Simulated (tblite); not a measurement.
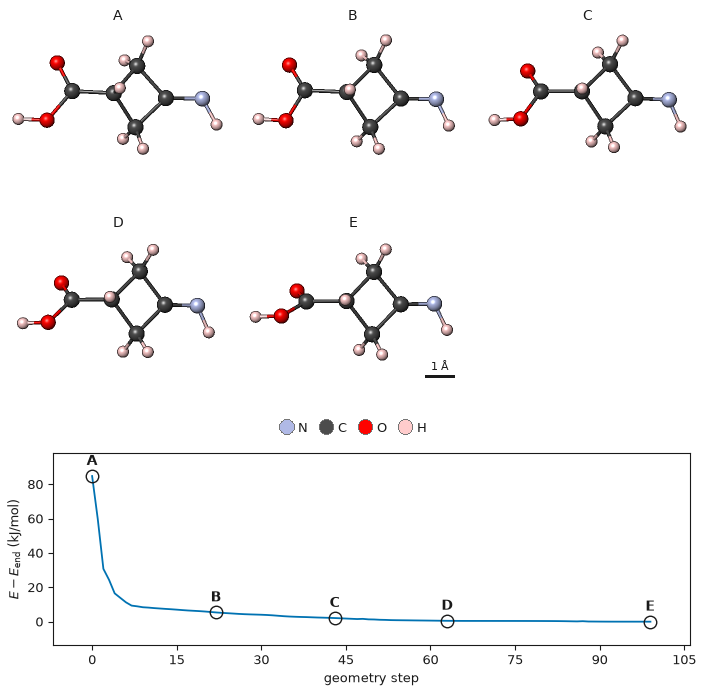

Frames of a relaxation of C₅H₇NO₂, marked on the history of the run. Style: ball-and-stick. Shown at a tilt.

Computed with GFN2-xTB geometry optimisation, gas phase in tblite. 

Describe the path.

Answer. The largest move after the best rigid fit is that of an O atom, 1.05 Å. Largest moves by element: O 1.05 Å, H 0.46 Å, N 0.27 Å, C 0.27 Å. Some distances before and after: C–O 1.266 → 1.201 Å, C–O 1.389 → 1.340 Å, H–O 1.017 → 0.971 Å, C–N 1.293 → 1.247 Å. Among the angles between lasting bonds that change: C–O–H 122.6° → 110.6°, C–C–O 122.1° → 111.7°, H–C–H 117.3° → 109.2°. Groups turn about C–C by about 45°. Over 99 geometry steps the energy falls by 84.8 kJ/mol. From step 0 to 22: an H atom moves most (0.22 Å), energy −79.4 kJ/mol. From step 22 to 43: an O atom moves most (0.37 Å), energy −3.26 kJ/mol. From step 43 to 63: an O atom moves most (0.29 Å), energy −1.61 kJ/mol. From step 63 to 99: an H atom moves most (0.31 Å), energy −0.50 kJ/mol.

Run time: the GFN2-xTB geometry optimisation behind this (15 atoms in its input) took 2.5 s of wall time on one thread of Intel Xeon at 2.5 GHz, with a peak memory of 0.18 GiB. The host was shared, so the time is rough.
